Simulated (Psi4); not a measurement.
# SiH4 (silane) at wB97X/cc-pVTZ

Aim: the energy change on altering one bond length of SiH4 (silane) at wB97X/cc-pVTZ, from 2 runs. 

Program for the calculation: Psi4 1.11.

2 further runs of the same task are left out: 1 that didn't finish, 1 set aside as unsound or not needed.

### Step 1. The system as given

The species is SiH4 (5 atoms), meant as a singlet with charge 0. As SMILES, `[SiH4]`. The coordinates come from a PBE0-D4/def2-TZVP relaxation.

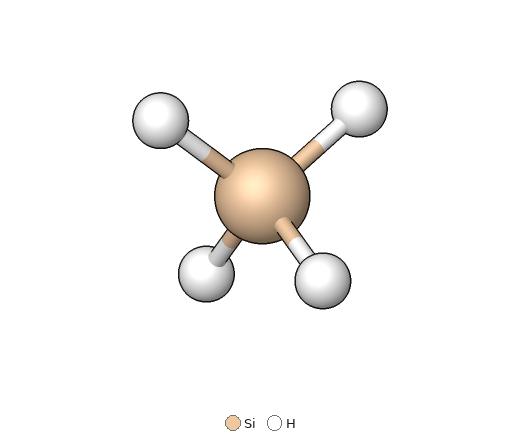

The structure, seen from a chosen angle (silicon light orange, hydrogen white).

### Step 2. Energy and forces at wB97X/cc-pVTZ

Contents of h4si.xyz:

```xyz
5
H4Si
Si     0.000000     0.000000    -0.000100
H      0.967600    -0.688400     0.890900
H     -1.331000     0.044900     0.656000
H     -0.105100    -0.740300    -1.282600
H      0.468500     1.383800    -0.264200
```

Contents of run.py:

```python
import psi4

psi4.set_memory(1600000000)
psi4.set_num_threads(1)
psi4.core.set_output_file('h4si.out', False)

with open('h4si.xyz') as f:
    atoms = ''.join(f.readlines()[2:])
m = psi4.geometry('0 1\n' + atoms + 'symmetry c1\nno_reorient\nno_com')

options = {'reference': 'rks', 'puream': True, 'e_convergence': 1e-09, 'd_convergence': 1e-08, 'scf_type': 'pk', 'dft_radial_points': 99, 'dft_spherical_points': 590}
psi4.set_options(options)

result, w = psi4.gradient('wb97x/cc-pVTZ', molecule=m, return_wfn=True)
psi4.oeprop(w, 'DIPOLE', 'MAYER_INDICES', 'LOWDIN_CHARGES', title='WB97X')
print('gradient / Eh bohr^-1')
print(result.np.round(6))
print(f'energy = {w.energy():.10f} Eh')
for k, v in sorted(psi4.core.scalar_variables().items()):
    print(f'{k:45s} {v:18.10f}')
```

Command:

```
$ python run.py
```

h4si.out:

```text
gradient() will perform analytic gradient computation.

   => Loading Basis Set <=

    Name: CC-PVTZ
    Role: ORBITAL
    Keyword: BASIS

         ---------------------------------------------------------
                                   SCF
                              RKS Reference
                        1 Threads,   1525 MiB Core
         ---------------------------------------------------------

  ==> Geometry <==

    Molecular point group: c1
    Full point group: C1

    Geometry (in Angstrom), charge = 0, multiplicity = 1:

       Center              X                  Y                   Z               Mass
    ------------   -----------------  -----------------  -----------------  -----------------
         SI           0.000000000000     0.000000000000    -0.000100000000    27.976926534650
         H            0.967600000000    -0.688400000000     0.890900000000     1.007825032230
         H           -1.331000000000     0.044900000000     0.656000000000     1.007825032230
         H           -0.105100000000    -0.740300000000    -1.282600000000     1.007825032230
         H            0.468500000000     1.383800000000    -0.264200000000     1.007825032230

  Running in c1 symmetry.

  Rotational constants: A =      2.84607  B =      2.84604  C =      2.84571 [cm^-1]
  Rotational constants: A =  85323.15224  B =  85321.99183  C =  85312.19847 [MHz]
  Nuclear repulsion =   21.270588269772578

  Charge       = 0
  Multiplicity = 1
  Electrons    = 18
  Nalpha       = 9
  Nbeta        = 9

  ==> Algorithm <==

  SCF Algorithm Type is PK.
  DIIS enabled.
  MOM disabled.
  Fractional occupation disabled.
  Guess Type is SAD.
  Energy threshold   = 1.00e-09
  Density threshold  = 1.00e-08
  Integral threshold = 1.00e-12

  ==> Primary Basis <==

  Basis Set: CC-PVTZ
    Blend: CC-PVTZ
    Number of shells: 36
    Number of basis functions: 90
    Number of Cartesian functions: 99
    Spherical Harmonics?: true
    Max angular momentum: 3

  ==> DFT Potential <==

   => LibXC <=

    Version 7.1.2

   => Composite Functional: WB97X <=

    wB97X Hyb-GGA Exchange-Correlation Functional

    Deriv               =              1
    GGA                 =           TRUE
    Meta                =          FALSE

    Exchange Hybrid     =           TRUE
    MP2 Hybrid          =          FALSE

   => Exchange-Correlation Functionals <=

    1.0000   wB97X range-separated functional

   => Exact (HF) Exchange <=

    0.8423            HF,LR [omega = 0.3000]
    0.1577               HF

   => LibXC Density Thresholds  <==

    XC_HYB_GGA_XC_WB97X:  1.00E-14

   => Molecular Quadrature <=

    Radial Scheme          =       TREUTLER
    Pruning Scheme         =           NONE
    Nuclear Scheme         =       TREUTLER

    Blocking Scheme        =         OCTREE
    BS radius alpha        =              1
    Pruning alpha          =              1
    Radial Points          =             99
    Spherical Points       =            590
    Total Points           =         280346
    Total Blocks           =           2070
    Max Points             =            256
    Max Functions          =             90
    Weights Tolerance      =       1.00E-15

  ==> Integral Setup <==

  Using in-core PK algorithm.
   Calculation information:
      Number of atoms:                   5
      Number of AO shells:              36
      Number of primitives:             92
      Number of atomic orbitals:        99
      Number of basis functions:        90

      Integral cutoff                 1.00e-12
      Number of threads:                 1

  Performing in-core PK
  Using 25159680 doubles for integral storage.
  We computed 222111 shell quartets total.
  Whereas there are 222111 unique shell quartets.

  Computing range-separated integrals for PK
  We computed 222111 wK shell quartets total.
  Whereas there are 222111 wK unique shell quartets.

  ==> DiskJK: Disk-Based J/K Matrices <==

    J tasked:                  Yes
    K tasked:                  Yes
    wK tasked:                 Yes
    Omega:               3.000E-01
    Memory [MiB]:              500
    Schwarz Cutoff:          1E-12

  Cached 50.0% of DFT collocation blocks in 0.341 [GiB].

  Minimum eigenvalue in the overlap matrix is 2.2583860860E-03.
  Reciprocal condition number of the overlap matrix is 4.2617630246E-04.
    Using symmetric orthogonalization.

  ==> Pre-Iterations <==

  SCF Guess: Superposition of Atomic Densities via on-the-fly atomic UHF (no occupation information).

   -------------------------
    Irrep   Nso     Nmo
   -------------------------
     A         90      90
   -------------------------
    Total      90      90
   -------------------------

  ==> Iterations <==

                        Total Energy        Delta E     RMS |[F,P]|

   @RKS iter SAD:  -291.41148572399879   -2.91411e+02   0.00000e+00
   @RKS iter   1:  -291.86410976214967   -4.52624e-01   2.22766e-03 DIIS/ADIIS
   @RKS iter   2:  -291.88045296976134   -1.63432e-02   1.03229e-03 DIIS/ADIIS
   @RKS iter   3:  -291.88285636431362   -2.40339e-03   1.40067e-04 DIIS/ADIIS
   @RKS iter   4:  -291.88315679180300   -3.00427e-04   1.62647e-05 DIIS
   @RKS iter   5:  -291.88316075359558   -3.96179e-06   3.97065e-06 DIIS
   @RKS iter   6:  -291.88316091942755   -1.65832e-07   2.74861e-07 DIIS
   @RKS iter   7:  -291.88316092034336   -9.15804e-10   2.51110e-08 DIIS
   @RKS iter   8:  -291.88316092034950   -6.13909e-12   2.95908e-09 DIIS
  Energy and wave function converged.

  ==> Post-Iterations <==

   Electrons on quadrature grid:
      Ntotal   =   18.0000000106 ; deviation = 1.061e-08

    Orbital Energies [Eh]
    ---------------------

    Doubly Occupied:

       1A    -66.132441     2A     -5.380185     3A     -3.735725
       4A     -3.735724     5A     -3.735724     6A     -0.672328
       7A     -0.454489     8A     -0.454469     9A     -0.454453

    Virtual:

      10A      0.118889    11A      0.118904    12A      0.118916
      13A      0.140840    14A      0.275140    15A      0.275142
      16A      0.277373    17A      0.277378    18A      0.277385
      19A      0.352449    20A      0.400103    21A      0.400117
      22A      0.400123    23A      0.496266    24A      0.655052
      25A      0.655059    26A      0.655085    27A      0.757976
      28A      0.757989    29A      0.758016    30A      0.931691
      31A      0.931694    32A      0.931725    33A      1.034881
      34A      1.034882    35A      1.090698    36A      1.090727
      37A      1.090741    38A      1.247941    39A      1.247980
      40A      1.281683    41A      1.457778    42A      1.457797
      43A      1.457810    44A      1.467251    45A      1.467340
      46A      1.467370    47A      1.478778    48A      1.662521
      49A      1.662557    50A      1.662572    51A      2.416038
      52A      2.416061    53A      2.416111    54A      2.630670
      55A      2.884716    56A      2.884862    57A      2.884897
      58A      3.259238    59A      3.259239    60A      3.259251
      61A      3.303906    62A      3.303911    63A      3.481935
      64A      3.481981    65A      3.482043    66A      3.629302
      67A      3.657455    68A      3.657473    69A      3.657512
      70A      3.677069    71A      3.677101    72A      3.763287
      73A      3.763321    74A      3.763338    75A      4.011363
      76A      4.011369    77A      4.011398    78A      4.039422
      79A      4.039570    80A      4.039658    81A      4.229343
      82A      4.275751    83A      4.275802    84A      4.316946
      85A      4.316964    86A      4.316987    87A      4.744122
      88A      4.744131    89A      4.744218    90A      5.737594

    Final Occupation by Irrep:
              A
    DOCC [     9 ]
    NA   [     9 ]
    NB   [     9 ]

  @RKS Final Energy:  -291.88316092034950

   => Energetics <=

    Nuclear Repulsion Energy =             21.2705882697725777
    One-Electron Energy =                -445.6285807497187079
    Two-Electron Energy =                 149.0193610750302184
    DFT Exchange-Correlation Energy =     -16.5445295154335525
    Empirical Dispersion Energy =           0.0000000000000000
    VV10 Nonlocal Energy =                  0.0000000000000000
    Total Energy =                       -291.8831609203494395

Computation Completed

Properties will be evaluated at   0.000000,   0.000000,   0.000000 [a0]

Properties computed using the SCF density matrix

 Multipole Moments:

 ------------------------------------------------------------------------------------
     Multipole            Electronic (a.u.)      Nuclear  (a.u.)        Total (a.u.)
 ------------------------------------------------------------------------------------

 L = 1.  Multiply by 2.5417464519 to convert [e a0] to [Debye]
 Dipole X            :         -0.0000016            0.0000000           -0.0000016
 Dipole Y            :         -0.0000098            0.0000000           -0.0000098
 Dipole Z            :          0.0022482           -0.0024566           -0.0002085
 Magnitude           :                                                    0.0002087

 ------------------------------------------------------------------------------------

	total time  =         13 seconds =       0.22 minutes

         ------------------------------------------------------------
                                   SCF GRAD
         ------------------------------------------------------------

  ==> Geometry <==

    Molecular point group: c1
    Full point group: C1

    Geometry (in Angstrom), charge = 0, multiplicity = 1:

       Center              X                  Y                   Z               Mass
    ------------   -----------------  -----------------  -----------------  -----------------
         SI           0.000000000000     0.000000000000    -0.000100000000    27.976926534650
         H            0.967600000000    -0.688400000000     0.890900000000     1.007825032230
         H           -1.331000000000     0.044900000000     0.656000000000     1.007825032230
         H           -0.105100000000    -0.740300000000    -1.282600000000     1.007825032230
         H            0.468500000000     1.383800000000    -0.264200000000     1.007825032230

  Nuclear repulsion =   21.270588269772578

  ==> Basis Set <==

  Basis Set: CC-PVTZ
    Blend: CC-PVTZ
    Number of shells: 36
    Number of basis functions: 90
    Number of Cartesian functions: 99
    Spherical Harmonics?: true
    Max angular momentum: 3

  ==> DirectJKGrad: Integral-Direct SCF Gradients <==

    Gradient:                    1
    J tasked:                  Yes
    K tasked:                  Yes
    wK tasked:                 Yes
    Omega:               3.000E-01
    Integrals threads:           1
    Schwarz Cutoff:          1E-12

  ==> DFT Potential <==

   => LibXC <=

    Version 7.1.2

   => Composite Functional: WB97X <=

    wB97X Hyb-GGA Exchange-Correlation Functional

    Deriv               =              1
    GGA                 =           TRUE
    Meta                =          FALSE

    Exchange Hybrid     =           TRUE
    MP2 Hybrid          =          FALSE

   => Exchange-Correlation Functionals <=

    1.0000   wB97X range-separated functional

   => Exact (HF) Exchange <=

    0.8423            HF,LR [omega = 0.3000]
    0.1577               HF

   => LibXC Density Thresholds  <==

    XC_HYB_GGA_XC_WB97X:  1.00E-14

   => Molecular Quadrature <=

    Radial Scheme          =       TREUTLER
    Pruning Scheme         =           NONE
    Nuclear Scheme         =       TREUTLER

    Blocking Scheme        =         OCTREE
    BS radius alpha        =              1
    Pruning alpha          =              1
    Radial Points          =             99
    Spherical Points       =            590
    Total Points           =         280346
    Total Blocks           =           2070
    Max Points             =            256
    Max Functions          =             90
    Weights Tolerance      =       1.00E-15

  -Total Gradient:
     Atom            X                  Y                   Z
    ------   -----------------  -----------------  -----------------
       1       -0.000002956840    -0.000016925354    -0.000033988341
       2        0.000397449835    -0.000285392404     0.000379208822
       3       -0.000553072571     0.000015350570     0.000284094259
       4       -0.000043734346    -0.000306205114    -0.000523066839
       5        0.000202146328     0.000593366133    -0.000106296797

	total time  =         11 seconds =       0.18 minutes

Properties will be evaluated at   0.000000,   0.000000,   0.000000 [a0]

Properties computed using the WB97X density matrix

 Multipole Moments:

 ------------------------------------------------------------------------------------
     Multipole            Electronic (a.u.)      Nuclear  (a.u.)        Total (a.u.)
 ------------------------------------------------------------------------------------

 L = 1.  Multiply by 2.5417464519 to convert [e a0] to [Debye]
 Dipole X            :         -0.0000016            0.0000000           -0.0000016
 Dipole Y            :         -0.0000098            0.0000000           -0.0000098
 Dipole Z            :          0.0022482           -0.0024566           -0.0002085
 Magnitude           :                                                    0.0002087

 ------------------------------------------------------------------------------------
  Lowdin Charges: (a.u.)
   Center  Symbol    Alpha    Beta     Spin     Total
       1    SI     6.76963  6.76963  0.00000  0.46075
       2     H     0.55759  0.55759  0.00000 -0.11519
       3     H     0.55759  0.55759  0.00000 -0.11519
       4     H     0.55760  0.55760  0.00000 -0.11519
       5     H     0.55759  0.55759  0.00000 -0.11518

  Total alpha =  9.00000, Total beta =  9.00000, Total charge =  0.00000

  Mayer Bond Indices:

  Irrep: 1 Size: 5 x 5

                 1                   2                   3                   4                   5

    1     0.00000000000000     0.97939144975351     0.97938996688268     0.97938125550532     0.97938358223299
    2     0.97939144975351     0.00000000000000     0.00474650868906     0.00475150681881     0.00474990209046
    3     0.97938996688268     0.00474650868906     0.00000000000000     0.00475180708906     0.00475083450607
    4     0.97938125550532     0.00475150681881     0.00475180708906     0.00000000000000     0.00475345691844
    5     0.97938358223299     0.00474990209046     0.00475083450607     0.00475345691844     0.00000000000000

  Atomic Valences:

 #  #
 Irrep: 1
      1:    3.917546254374498
      2:    0.993639367351843
      3:    0.993639117166872
      4:    0.993638026331617
      5:    0.993637775747960
```

The script printed:

```text
gradient / Eh bohr^-1
[[-3.00e-06 -1.70e-05 -3.40e-05]
 [ 3.97e-04 -2.85e-04  3.79e-04]
 [-5.53e-04  1.50e-05  2.84e-04]
 [-4.40e-05 -3.06e-04 -5.23e-04]
 [ 2.02e-04  5.93e-04 -1.06e-04]]
energy = -291.8831609203 Eh
CURRENT ENERGY                                   -291.8831609203
CURRENT REFERENCE ENERGY                         -291.8831609203
DD SOLVATION ENERGY                                 0.0000000000
DFT FUNCTIONAL TOTAL ENERGY                      -291.8831609203
DFT TOTAL ENERGY                                 -291.8831609203
DFT VV10 ENERGY                                     0.0000000000
DFT XC ENERGY                                     -16.5445295154
GRID ELECTRONS ALPHA                                9.0000000053
GRID ELECTRONS BETA                                 9.0000000053
GRID ELECTRONS TOTAL                               18.0000000106
NUCLEAR REPULSION ENERGY                           21.2705882698
ONE-ELECTRON ENERGY                              -445.6285807497
PCM POLARIZATION ENERGY                             0.0000000000
PE ENERGY                                           0.0000000000
SCF ITERATION ENERGY                             -291.8831609203
SCF ITERATIONS                                      8.0000000000
SCF TOTAL ENERGY                                 -291.8831609203
TWO-ELECTRON ENERGY                               149.0193610750
XC GRID RADIAL POINTS                              99.0000000000
XC GRID SPHERICAL POINTS                          590.0000000000
XC GRID TOTAL POINTS                           280346.0000000000
```

Wall time 25 s (1 thread of Intel Xeon Platinum 8488C (Sapphire Rapids), shared host); peak memory 0.95 GiB.

(Continued in part 2 of 2.)
